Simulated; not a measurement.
```json
{"atom": "C", "x (Å)": "-0.6089", "y (Å)": "1.2789", "z (Å)": "0.0380"}
{"atom": "C", "x (Å)": "-0.0939", "y (Å)": "0.0876", "z (Å)": "0.3725"}
{"atom": "C", "x (Å)": "0.4578", "y (Å)": "-0.9990", "z (Å)": "0.7684"}
{"atom": "N", "x (Å)": "0.1695", "y (Å)": "-2.2975", "z (Å)": "0.3013"}
{"atom": "H", "x (Å)": "-1.4957", "y (Å)": "1.6891", "z (Å)": "0.5256"}
{"atom": "H", "x (Å)": "-0.1525", "y (Å)": "1.9200", "z (Å)": "-0.7189"}
{"atom": "H", "x (Å)": "0.9470", "y (Å)": "-2.9300", "z (Å)": "0.3997"}
{"atom": "H", "x (Å)": "-0.1915", "y (Å)": "-2.3457", "z (Å)": "-0.6523"}
```

Geometry: PBE0-D4/def2-TZVPD; the highest occupied orbital lies above zero, a sign that basis and functional describe the outermost electron poorly.

Theory: RKS PBE0-D4/def2-TZVPPD.

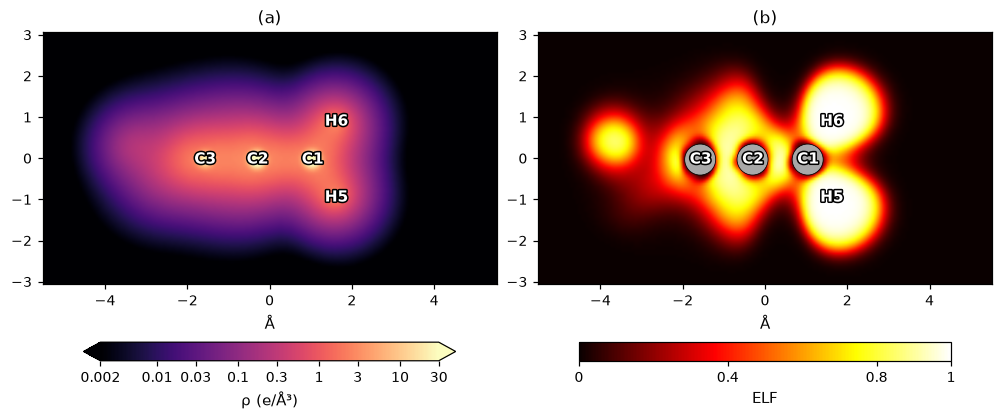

C3H4N (charge −1). (a) electron density; (b) electron localisation function on the plane of atoms H5, C1 and H6. Grey discs cover the atomic cores in the ELF map.

Question: Describe what can be read from this map.

Answer: Atoms in the plane: C and H.
C–C (1.28 Å): the density is about 2.5 e/Å³ at the midpoint; the ELF peaks at about 0.90 between the atoms: a multiple bond.
C–C (1.34 Å): the density is about 2.2 e/Å³ at the midpoint; the ELF peaks at about 0.90 between the atoms: a multiple bond.
C–H (1.09 Å): ρ at the midpoint is about 1.9 e/Å³; the ELF climbs to about 1 towards the hydrogen, as it does in any bond to H (a covalent bond by its length).

Time and hardware: the PBE0-D4/def2-TZVPPD run behind this (8 atoms in its input) took 3.5 s (wall time) on 2 threads of Arm Neoverse V2. The command was `dft run in.yaml --threads 2 --pin off --events-out ev --progress --plain --max-ram 4352MiB`. The host was shared, and the program was a development build.
